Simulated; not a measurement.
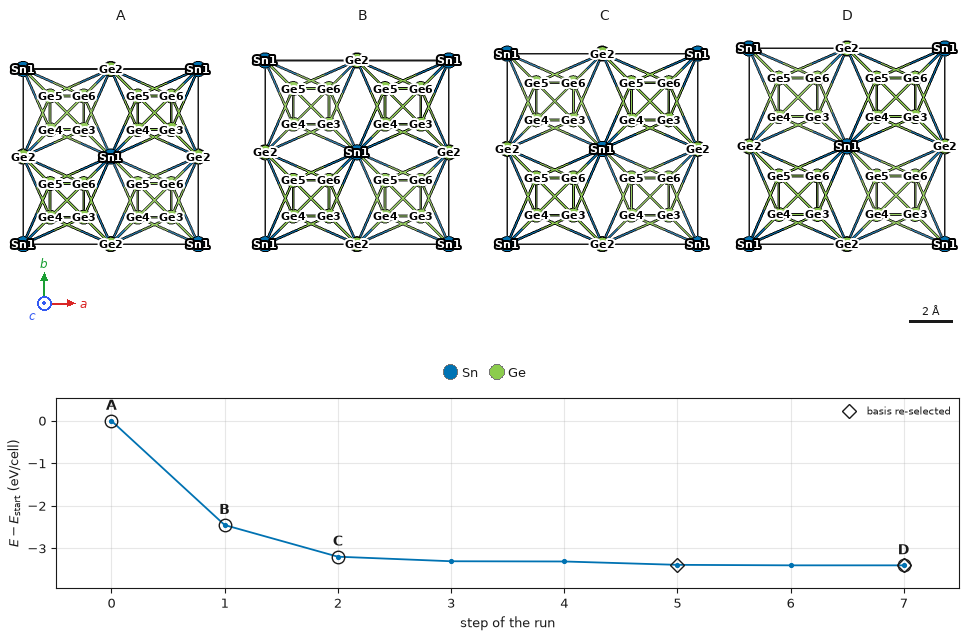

Frames of a relaxation of crystalline SnGe5 (a generated structure, set up in F-43m) (coarse preliminary run), marked on the history of the run. A ball-and-stick model of the conventional cell (4 times the calculation's cell), seen along the c axis. Lengths and directions refer to the drawn axes.

The calculation used DFT PBE, scalar-relativistic, plane waves, PAW. Set-up: plane-wave cutoff 420 eV; k-point mesh 4 × 4 × 4; occupations gaussian; smearing width 0.1 eV; no spin polarisation; cell and atoms relaxed; force threshold 0.04 eV/Å; at most 70 steps.

What happens along the run?

Answer. After 5 accepted moves (7 points after the start) the energy has fallen by 3.397 eV per cell of the calculation. Largest force component: 2.3 eV/Å at the start, 0.0067 eV/Å at the end. The pressure goes from 24.85 to 0.21 GPa. The SCF was repeated twice at an unchanged geometry on a basis and grid sized afresh for the cell, which shifted the energy by 79.1 meV per cell of the calculation at most. The largest moves relative to the cell, 0.038 Å, are those of Ge3, Ge4, Ge5 and Ge6. Ge3 goes along [1 −1 1]. Sn stays in place. Cell: a = b = c 8.293 → 9.267 Å (+11.7 %). Volume +39.5 %. Near-neighbour distances that change, for instance: Sn1–Ge3 3.390 → 3.791 Å, Ge3–Ge4 2.251 → 2.578 Å, Ge2–Ge3 2.213 → 2.434 Å. The space group stays F-43m (No. 216). Energy changes below include the shifts from bases selected anew. From step 0 to 1: Ge atoms move most (0.02 Å), volume +15.4 %, energy −2.449 eV per cell of the calculation. From step 1 to 2: volume +11.6 %, energy −0.744 eV per cell of the calculation. From step 2 to 7: volume +8.4 %, energy −0.204 eV per cell of the calculation.

```
step  E − E(0), meV/atom  largest force component, eV/Å  pressure, GPa  volume, Å³/atom                      note
   0                0.00                         2.2685          24.85           23.765                          
   1             -408.22                         0.7917           9.83           27.419                          
   2             -532.24                         0.2905           2.95           30.591                          
   3             -550.09                         0.0988           0.57           32.158                          
   4             -550.99                         0.0341          -0.04           32.548                          
   5             -564.18                         0.0387           0.77           32.548  same geometry, new basis
   6             -566.10                         0.0068           0.21           33.162                          
   7             -566.17                         0.0067           0.21           33.162  same geometry, new basis
```

Cost: the PBE cell relaxation behind this (6 atoms in its input) needed 48 s (wall time) on one thread of Intel Xeon Platinum 8259CL (Skylake/Cascade Lake), with a peak memory of 0.5 GiB. The command was `dft run input.yaml --threads 1 --pin off --max-ram 2560MiB --backend cpu --events-out ev --progress --plain --runs-dir out`. The host was shared, and the program was a development build.
